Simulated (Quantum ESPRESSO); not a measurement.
# Bands of blue phosphorene, 1 layer, rectangular cell along high-symmetry lines

Blue phosphorene, 1 layer, rectangular cell; a = 3.280 Å and b = 5.681 Å in the plane. The plot shows bands calculated in Quantum ESPRESSO with the PBE functional. Dots are the computed points. Zero is the top of the valence band.

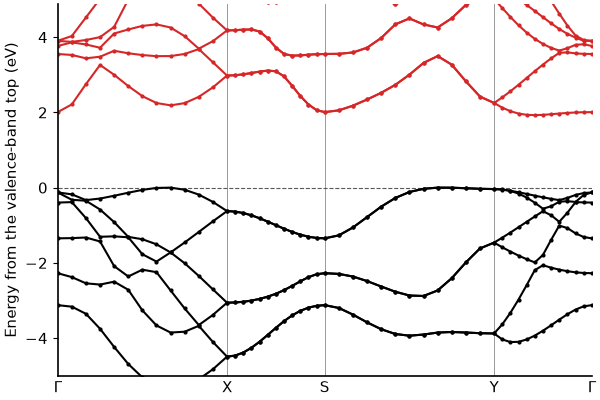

Along this path the valence-band top lies between Y and S (about 33 % of the way from Y) and the conduction-band bottom between Y and Γ (about 42 % of the way from Y). The gap between them is 1.93 eV and indirect; the smallest vertical gap is 2.09 eV, between Y and Γ (about 25 % of the way from Y). PBE as a rule gives too small a gap, so the measured one is probably larger.

| point | highest filled (eV) | lowest empty (eV) | difference (eV) |
| --- | --- | --- | --- |
| Γ | −0.13 | 2.01 | 2.13 |
| X | −0.62 | 2.98 | 3.60 |
| S | −1.35 | 2.01 | 3.36 |
| Y | −0.04 | 2.25 | 2.29 |

Measured cost of this study's runs, whether or not they are used above (Quantum ESPRESSO's pw.x, PBE, P, 4 atoms, cutoff 40 Ry), all on 4 MPI ranks of Intel Xeon Platinum 8375C at 2.90GHz (Ice Lake), shared host:

| run | k-mesh | wall time |
| --- | --- | --- |
| SCF | 10×6×1 | 16 s |
| bands at fixed density | – | 35 s |

Each time is that of one step. Some steps read the files of earlier runs, which need not all be listed here.

[This study's Quantum ESPRESSO runs used version 7.5.]
